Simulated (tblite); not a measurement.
## Energy and gradient calculation, with input and output: Si₂H₅SO₂

Si₂H₅SO₂, multiplicity 2, computed with IPEA1-xTB, R-SCC (tblite 0.8.0).

The atoms were displaced at random from an optimised geometry.

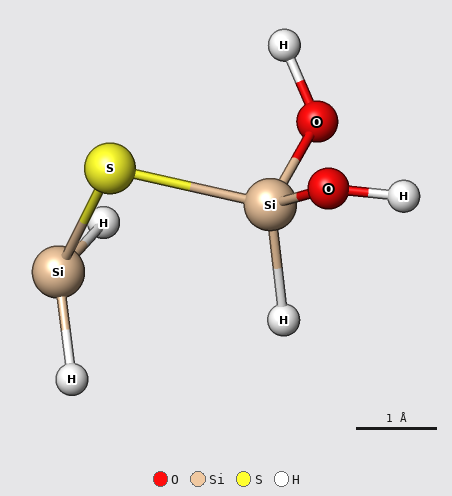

**Figure 1.** The structure (ball-and-stick view, seen at a tilt). Bond lengths as drawn: H–O 0.95 to 1.05 Å, H–Si 1.39 to 1.68 Å, O–Si 1.53 to 1.58 Å and S–Si 2.09 to 2.14 Å.

Key numbers:

- outcome: converged
- total energy: −19.973072 hartree
- largest force: 5.013 eV/Å
- dipole moment: 2.51 D
- hardware: 1 thread of AMD EPYC (Zen 3), 128 GiB of memory available, shared host
- wall time: 0.81 s
- peak memory: 0.1 GiB

Input file (xtb_job.py):
```python
import json
import numpy as np
from ase.io import read
from tblite.ase import TBLite
from ase.units import Debye

system = read("input.xyz")
start = system.get_positions()

system.calc = TBLite(method="IPEA1-xTB", charge=0, multiplicity=2, verbosity=0)
print(f"Energy: {system.get_potential_energy():.6f} eV")
print(f"Dipole: {np.linalg.norm(system.get_dipole_moment()) / Debye:.4f} D")
for a, q in zip(system, system.get_charges()):
    print(f"{a.symbol}{a.index + 1} {q:+.4f}")
print("Forces (eV/angstrom):")
for a, F in zip(system, system.get_forces()):
    print(f"{a.symbol:<2} {F[0]:11.6f} {F[1]:11.6f} {F[2]:11.6f}")
json.dump(dict(energy=system.get_potential_energy(), forces=system.get_forces().tolist(), dipole=system.get_dipole_moment().tolist(), charges=system.get_charges().tolist(),
               symbols=system.get_chemical_symbols(), start=start.tolist(), final=system.positions.tolist()), open("results.json", "w"))
```

File input.xyz:
```
10

O     -1.613444    -1.452523    -0.707579
Si    -0.515299    -0.597985    -0.075981
O     -0.909655    -0.378739     1.435956
S     -0.481162     1.283108    -0.975712
Si     1.597903     1.619430    -0.579148
H     -1.778020    -2.305863    -0.315618
H      0.889102    -1.275721    -0.181625
H     -1.543722     0.422654     1.672382
H      1.780986     1.768448     1.081327
H      2.467639     0.791128    -1.276765
```

Command:
```bash
python xtb_job.py
```

What the program printed:
```
Energy: -543.494980 eV
Dipole: 2.5051 D
O1 -0.3022
Si2 +0.2967
O3 -0.3190
S4 -0.1666
Si5 +0.1383
H6 +0.2442
H7 -0.0173
H8 +0.2408
H9 -0.0664
H10 -0.0485
Forces (eV/angstrom):
O    -1.456969   -2.279512   -1.519400
Si    3.967750    0.262544    0.599348
O    -2.521683    3.811356    2.059590
S     1.262321    0.806639   -0.626433
Si   -1.639968    1.472639    3.129978
H    -0.836503   -0.355031   -0.644914
H    -1.954699    0.843410    0.455799
H     2.701769   -3.214609   -0.043768
H    -0.115353   -0.630927   -3.357475
H     0.593335   -0.716509   -0.052726
```

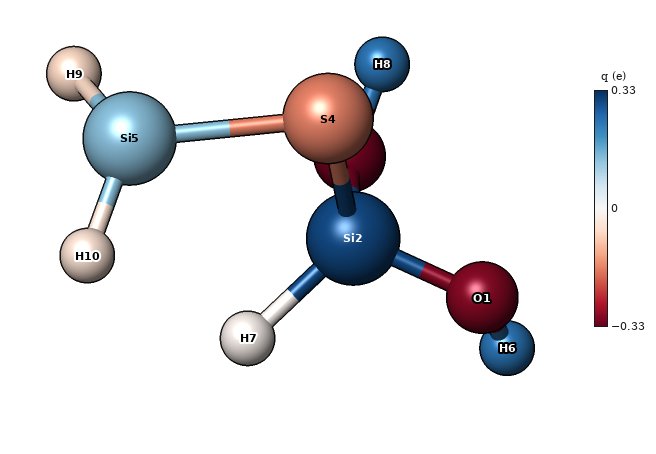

**Figure 2.** Mulliken charges, as the colour of each atom (ball-and-stick view, seen at a tilt; atoms are numbered from 1 in the order of the input). By element: O −0.32 to −0.30, Si +0.14 to +0.30, S −0.17 and H −0.07 to +0.24 e.
